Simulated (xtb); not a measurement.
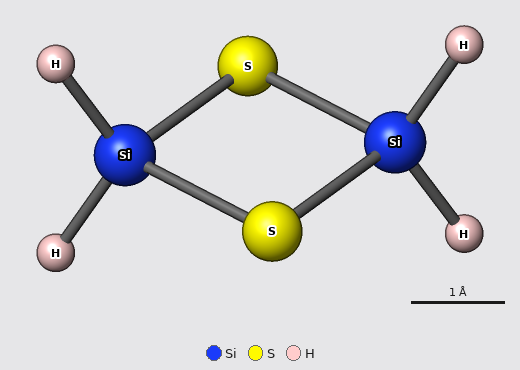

Figure 1. The input geometry (ball-and-stick view, seen at a tilt).

Property calculation, with input and output: Si$_{2}$H$_{4}$S$_{2}$

System: Si$_{2}$H$_{4}$S$_{2}$, SMILES [SiH2]1S[SiH2]S1.
Method: GFN2-xTB, GBSA solvent n-hexane (xtb 6.7.1).

The geometry was optimised with GFN2-xTB.

## Input (geo.gen)
```
8 C
 Si S H
   1  1      0.03218200      1.40240600     -0.40861900
   2  2      1.01382700     -0.35870200     -1.18857200
   3  1     -0.00922300     -1.41681200      0.39491900
   4  2     -0.99127300      0.34418100      1.17485000
   5  3      1.00343100      2.32481800      0.14048100
   6  3     -0.91651900      1.92308400     -1.36965800
   7  3     -0.98041200     -2.33904600     -0.15489100
   8  3      0.94008600     -1.93703100      1.35579100
```

## File xcontrol
```
$scc
   guess=gasteiger
$gbsa
   gbsagrid=tight
$end
```

Launched with:
```bash
xtb geo.gen --gbsa n-hexane bar1M --acc 0.3 --input xcontrol --norestart --ceh > xtb.out
```

## What the program printed
```
* xtb version 6.7.1
   ID    Z sym.   atoms
    1   14 Si     1, 3
    2   16 S      2, 4
    3    1 H      5-8

           -------------------------------------------------
          |                Calculation Setup                |
           -------------------------------------------------

          program call               : xtb geo.gen --gbsa n-hexane bar1M --acc 0.3 --input xcontrol --norestart --ceh
          coordinate file            : geo.gen
          omp threads                :                     1

molecular fragmentation (1/2 indicates fragments):
11111212
# atoms in fragment 1/2:     6     2
 fragment masses (1/2) :      122.32        2.02
CMA distance (Bohr)    :   0.001
constraining FC (au)   :  0.0500

using GFN CN
 sum q : -0.4440892D-15
 point charge moment (au)
     X       Y       Z
  -0.0000  -0.0000   0.0001  total (Debye):    0.000
------------------------------------
 Calculation of CEH charges
 CEH charges written to ceh.charges
------------------------------------

           -------------------------------------------------
          |                 G F N 2 - x T B                 |
           -------------------------------------------------

      * Hamiltonian:
        H0-scaling (s, p, d)           1.850000    2.230000    2.230000
        zeta-weighting                 0.500000
      * Dispersion:
        s8                             2.700000
        a1                             0.520000
        a2                             5.000000
        s9                             5.000000
      * Repulsion:
        kExp                           1.500000    1.000000
        rExp                           1.000000
      * Coulomb:
        alpha                          2.000000
        third order                    shell-resolved
        anisotropic                    true
        a3                             3.000000
        a5                             4.000000
        cn-shift                       1.200000
        cn-exp                         4.000000
        max-rad                        5.000000

      * Solvation model:               GBSA
        Solvent                        n-hexane
        Parameter file                 internal GFN2-xTB/GBSA
        Dielectric constant                1.8800E+00
        Reference state                gsolv [1 bar gas/1 M solution]
        Free energy shift                  7.7225E-03 Eh       4.8460E+00 kcal/mol
        Temperature                        2.9815E+02 K
        Density                            6.6000E-01 kg/L
        Solvent mass                       8.6180E+01 g/mol
        Interaction kernel             Still
        Born radius scaling (c1)           1.3505E+00
        Born radii integrator          GBOBC
        Born offset                        0.0000E+00 a0       0.0000E+00 AA
        H-bond correction              false
        Ion screening                  false
        Surface tension                    1.0000E-05 Eh       1.5569E+01 dyn/cm
        Grid points                               974 per atom

          ...................................................
          :                      SETUP                      :
          :.................................................:
          :  # basis functions                  44          :
          :  # atomic orbitals                  40          :
          :  # shells                           16          :
          :  # electrons                        24          :
          :  max. iterations                   250          :
          :  Hamiltonian                  GFN2-xTB          :
          :  restarted?                      false          :
          :  GBSA solvation                   true          :
          :  PC potential                    false          :
          :  electronic temp.          300.0000000     K    :
          :  accuracy                    0.3000000          :
          :  -> integral cutoff          0.3022879E+02      :
          :  -> integral neglect         0.3000000E-08      :
          :  -> SCF convergence          0.3000000E-06 Eh   :
          :  -> wf. convergence          0.3000000E-04 e    :
          :  Broyden damping             0.4000000          :
          :  net charge                          0          :
          :  unpaired electrons                  0          :
          ...................................................

 iter      E             dE          RMSdq      gap      omega  full diag
   1    -11.8546429 -0.118546E+02  0.128E+01    5.74       0.0  T
   2    -12.1291978 -0.274555E+00  0.422E+00    3.51       1.0  T
   3    -12.1460077 -0.168099E-01  0.391E+00    4.33       1.0  T
   4    -12.1520097 -0.600196E-02  0.164E+00    3.58       1.0  T
   5    -12.1577671 -0.575741E-02  0.116E+00    3.69       1.0  T
   6    -12.1608042 -0.303718E-02  0.433E-01    4.01       1.0  T
   7    -12.1615379 -0.733703E-03  0.130E-01    3.94       1.0  T
   8    -12.1616001 -0.621887E-04  0.340E-02    3.92       1.0  T
   9    -12.1616036 -0.347897E-05  0.175E-02    3.91       2.0  T
  10    -12.1616048 -0.114469E-05  0.285E-03    3.91      12.4  T
  11    -12.1616048 -0.256630E-07  0.960E-04    3.91      36.8  T
  12    -12.1616048 -0.188501E-08  0.257E-04    3.91     137.7  T
  13    -12.1616048 -0.343228E-10  0.176E-04    3.91     201.0  T

   *** convergence criteria satisfied after 13 iterations ***

         #    Occupation            Energy/Eh            Energy/eV
      -------------------------------------------------------------
         1        2.0000           -0.7969002             -21.6848
       ...           ...                  ...                  ...
         6        2.0000           -0.4699387             -12.7877
         7        2.0000           -0.4564412             -12.4204
         8        2.0000           -0.4461928             -12.1415
         9        2.0000           -0.4301053             -11.7038
        10        2.0000           -0.4054758             -11.0336
        11        2.0000           -0.3924737             -10.6798
        12        2.0000           -0.3892698             -10.5926 (HOMO)
        13                         -0.2455722              -6.6824 (LUMO)
        14                         -0.2345246              -6.3817
        15                         -0.2140994              -5.8259
        16                         -0.2060270              -5.6063
        17                         -0.1937872              -5.2732
       ...                                ...                  ...
        40                          0.8048068              21.8999
      -------------------------------------------------------------
                  HL-Gap            0.1436976 Eh            3.9102 eV
             Fermi-level           -0.3174210 Eh           -8.6375 eV

 SCC (total)                   0 d,  0 h,  0 min,  0.007 sec
 SCC setup                      ...        0 min,  0.000 sec (  3.605%)
 Dispersion                     ...        0 min,  0.000 sec (  0.355%)
 classical contributions        ...        0 min,  0.000 sec (  0.091%)
 integral evaluation            ...        0 min,  0.001 sec ( 15.853%)
 iterations                     ...        0 min,  0.004 sec ( 50.461%)
 molecular gradient             ...        0 min,  0.002 sec ( 28.373%)
 printout                       ...        0 min,  0.000 sec (  1.153%)

         :::::::::::::::::::::::::::::::::::::::::::::::::::::
         ::                     SUMMARY                     ::
         :::::::::::::::::::::::::::::::::::::::::::::::::::::
         :: total energy             -12.090357529311 Eh    ::
         :: total w/o Gsasa/hb       -12.088407940868 Eh    ::
         :: gradient norm              0.002763618996 Eh/a0 ::
         :: HOMO-LUMO gap              3.910210975462 eV    ::
         ::.................................................::
         :: SCC energy               -12.161601271598 Eh    ::
         :: -> isotropic ES            0.050202871431 Eh    ::
         :: -> anisotropic ES          0.000111990028 Eh    ::
         :: -> anisotropic XC         -0.001390173893 Eh    ::
         :: -> dispersion             -0.007571441598 Eh    ::
         :: -> Gsolv                  -0.003230244000 Eh    ::
         ::    -> Gelec               -0.001280655556 Eh    ::
         ::    -> Gsasa               -0.009672123247 Eh    ::
         ::    -> Ghb                  0.000000000000 Eh    ::
         ::    -> Gshift               0.007722534804 Eh    ::
         :: repulsion energy           0.071243742286 Eh    ::
         :: add. restraining           0.000000000000 Eh    ::
         :: total charge               0.000000000000 e     ::
         :::::::::::::::::::::::::::::::::::::::::::::::::::::

           -------------------------------------------------
          |                Property Printout                |
           -------------------------------------------------

    * Orbital Energies and Occupations

         #    Occupation            Energy/Eh            Energy/eV
      -------------------------------------------------------------
         1        2.0000           -0.7969002             -21.6848
         2        2.0000           -0.7232838             -19.6816
         3        2.0000           -0.7140900             -19.4314
         4        2.0000           -0.6475737             -17.6214
         5        2.0000           -0.4768748             -12.9764
         6        2.0000           -0.4699387             -12.7877
         7        2.0000           -0.4564412             -12.4204
         8        2.0000           -0.4461928             -12.1415
         9        2.0000           -0.4301053             -11.7038
        10        2.0000           -0.4054758             -11.0336
        11        2.0000           -0.3924737             -10.6798
        12        2.0000           -0.3892698             -10.5926 (HOMO)
        13                         -0.2455722              -6.6824 (LUMO)
        14                         -0.2345246              -6.3817
        15                         -0.2140994              -5.8259
        16                         -0.2060270              -5.6063
        17                         -0.1937872              -5.2732
        18                         -0.1619026              -4.4056
        19                         -0.1574442              -4.2843
        20                         -0.1293520              -3.5198
        21                         -0.0960161              -2.6127
        22                         -0.0696343              -1.8948
        23                         -0.0670266              -1.8239
       ...                                ...                  ...
        40                          0.8048068              21.8999
      -------------------------------------------------------------
                  HL-Gap            0.1436976 Eh            3.9102 eV
             Fermi-level           -0.3174210 Eh           -8.6375 eV

     #   Z          covCN         q      C6AA      α(0)
     1  14 Si       3.859     0.539    95.829    18.724
     2  16 S        1.783    -0.458   161.495    21.390
     3  14 Si       3.859     0.539    95.828    18.724
     4  16 S        1.783    -0.458   161.491    21.390
     5   1 H        0.922    -0.040     3.864     3.074
     6   1 H        0.922    -0.040     3.863     3.074
     7   1 H        0.922    -0.040     3.864     3.074
     8   1 H        0.922    -0.040     3.862     3.073

 Mol. C6AA /au·bohr⁶  :       2776.450480
 Mol. C8AA /au·bohr⁸  :     136682.449188
 Mol. α(0) /au        :         92.522819

Wiberg/Mayer (AO) data.
largest (>0.10) Wiberg bond orders for each atom

 ---------------------------------------------------------------------------
     #   Z sym  total        # sym  WBO       # sym  WBO       # sym  WBO
 ---------------------------------------------------------------------------
     1  14 Si   3.705 --     4 S    0.954     2 S    0.954     6 H    0.873
                             5 H    0.872
     2  16 S    2.140 --     3 Si   0.954     1 Si   0.954
     3  14 Si   3.705 --     2 S    0.954     4 S    0.954     7 H    0.872
                             8 H    0.872
     4  16 S    2.141 --     1 Si   0.954     3 Si   0.954
     5   1 H    0.998 --     1 Si   0.872
     6   1 H    0.998 --     1 Si   0.873
     7   1 H    0.998 --     3 Si   0.872
     8   1 H    0.998 --     3 Si   0.872
 ---------------------------------------------------------------------------

Topologies differ in total number of bonds
Writing topology from bond orders to xtbtopo.mol

molecular dipole:
                 x           y           z       tot (Debye)
 q only:        0.000      -0.000       0.000
   full:        0.000      -0.000       0.001       0.002
molecular quadrupole (traceless):
                xx          xy          yy          xz          yz          zz
 q only:       -3.875       1.671       8.754       5.156      -4.320      -4.880
  q+dip:       -2.938       3.031       8.819       9.969      -4.738      -5.881
   full:       -4.715       2.309      10.996       7.229      -5.488      -6.281

           -------------------------------------------------
          | TOTAL ENERGY              -12.090357529311 Eh   |
          | GRADIENT NORM               0.002763618996 Eh/α |
          | HOMO-LUMO GAP               3.910210975462 eV   |
           -------------------------------------------------

------------------------------------------------------------------------
------------------------------------------------------------------------
 total:
 *  cpu-time:     0 d,  0 h,  0 min,  0.019 sec
 * ratio c/w:     0.999 speedup
 SCF:
 *  cpu-time:     0 d,  0 h,  0 min,  0.007 sec
 * ratio c/w:     1.000 speedup
```

## Standard error
```
normal termination of xtb
```

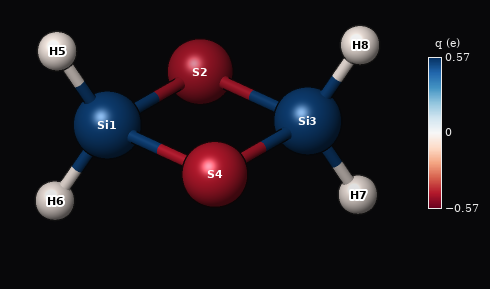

Figure 2. Mulliken charges, as the colour of each atom (ball-and-stick view, seen at a tilt; atoms are numbered from 1 in the order of the input). By element: Si +0.54, S −0.46 and H −0.04 e.

## Key numbers

- outcome: converged
- electrons treated: 24
- total energy: −12.090358 hartree
- dispersion energy: −0.007571 hartree
- solvation energy: −0.003230 hartree
- basis functions: 44
- HOMO: −10.59 eV
- LUMO: −6.68 eV
- dipole moment: 0.00 D
- hardware: 1 thread of Intel Xeon (Emerald Rapids), 192 GiB of memory available, shared host
- peak memory: 0.069 GiB

## Remarks

Settings chosen away from the usual ones: method = gfn2-xtb; task = ceh; x = {"accuracy": 0.3, "guess": "gasteiger", "surface_grid": "tight"}; geo = {"prev": 1}; partner = base; sm = GBSA; solvent = n-hexane.
